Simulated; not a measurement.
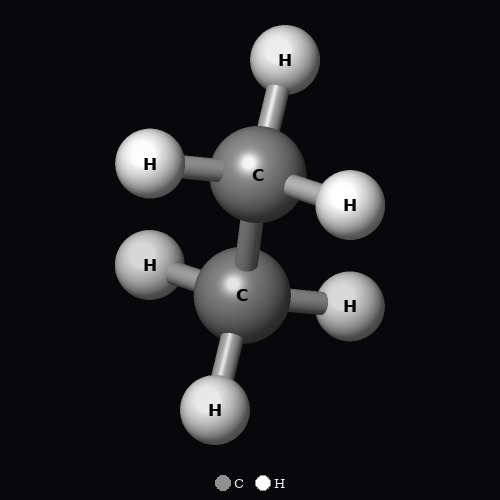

The picture shows a molecular structure as a ball-and-stick model. Every bond is drawn as one stick, whatever its order.

Computed geometry: PBE0-D4/def2-TZVP optimisation.

Question: Give the formula.

Answer: C2H6, 8 atoms: 2 carbon and 6 hydrogen.

Question: How many atoms are distinct by symmetry?

Answer: 2: 2 C, 6 H.

Question: How many bonds of each kind are drawn?

Answer: 6 C–H, 1 C–C. Sticks follow a distance rule.

More results for the same structure follow; atom numbers are the same in all pictures, views and colours differ.

### Shape

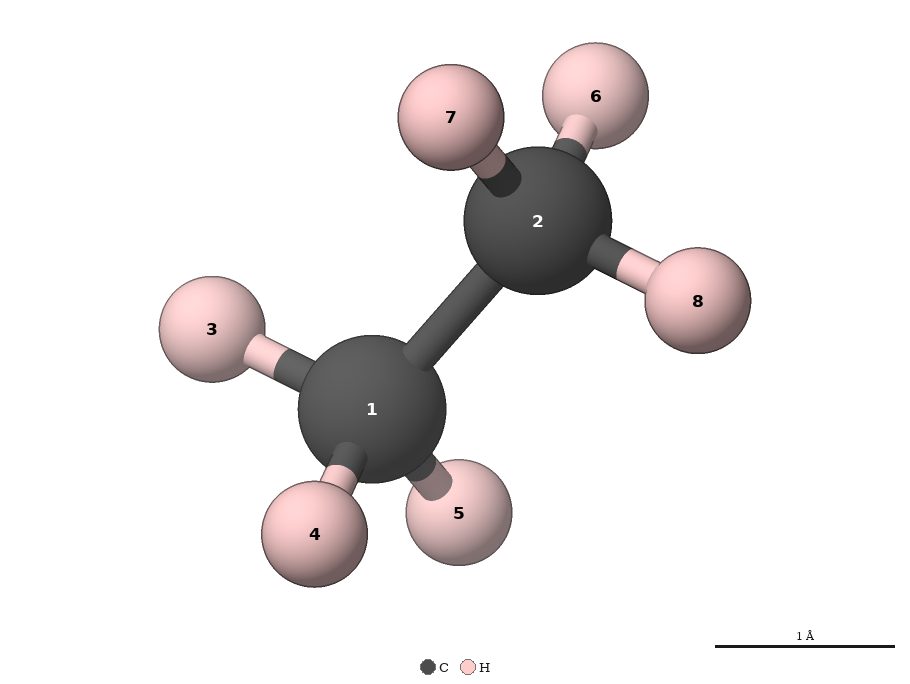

Numbered structure.

Give these bond angles: C2–C1–H3, H3–C1–H4.

```
   angle  degrees
C2–C1–H3    111.4
H3–C1–H4    107.5
```

### Thermal motion

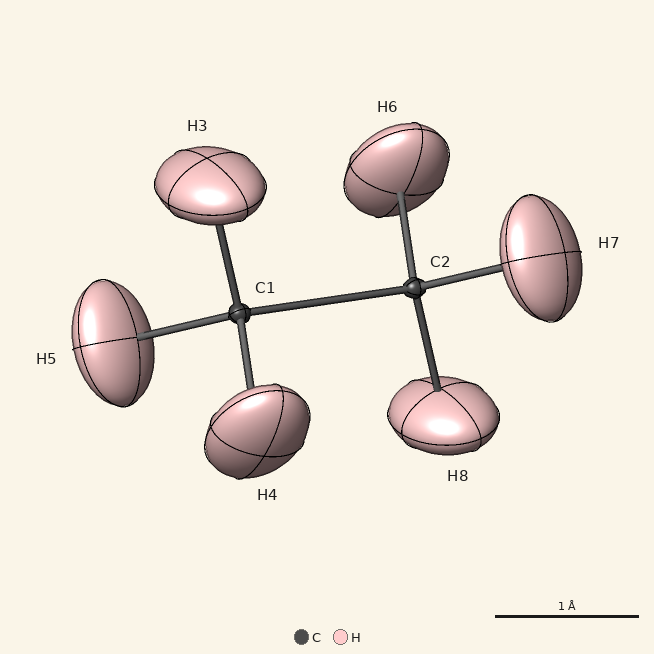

Displacement ellipsoids at the 50 % level, enlarged 2 times, from the internal vibrations of the free molecule (harmonic, no overall translation or rotation; no half-axis is drawn under 0.075 Å). Vibrations computed with RKS PBE0-D4/def2-TZVP. Temperature: 298 K.

List U_eq and the three principal root-mean-square amplitudes for each kind of atom.

```
           atom  U_eq (Å²)   rms amplitudes (Å)
         C1, C2    0.00046  0.018, 0.018, 0.027
H3, H4, H5, H6…     0.0133  0.072, 0.116, 0.146
```

### Electronic properties

Properties computed with RKS PBE0-D4/def2-TZVPP.

Computed properties:

- HOMO energy (Kohn–Sham orbital): −9.56 eV
- LUMO energy (Kohn–Sham orbital): 1.43 eV
- HOMO–LUMO gap: 11.00 eV
- dispersion correction: −5.8 kJ/mol

### Charges

The questions are on Mulliken charges. Properties computed with RKS PBE0-D4/def2-TZVP.

List the Mulliken charges.

| atom | value (e) |
| --- | --- |
| C1 | −0.35 |
| C2 | −0.35 |
| H3 | 0.12 |
| H4 | 0.12 |
| H5 | 0.12 |
| H6 | 0.12 |
| H7 | 0.12 |
| H8 | 0.12 |

Mulliken values depend strongly on the basis set and can even reverse the polarity of a bond.

Wall time of the runs with 8 atoms in the input: PBE0-D4/def2-TZVPP, 0.5 s; PBE0-D4/def2-TZVP relaxation, 1.6 s; PBE0-D4/def2-TZVP vibrational analysis, 7 s. They ran on 4 threads of Intel Xeon Platinum 8488C. Launch command: `dft run in.yaml --threads 4 --pin off --events-out ev --progress --plain --max-ram 9574MiB`. The times give a sense of scale, and aren't a controlled comparison. The hosts were shared with other jobs. The program was a development build.
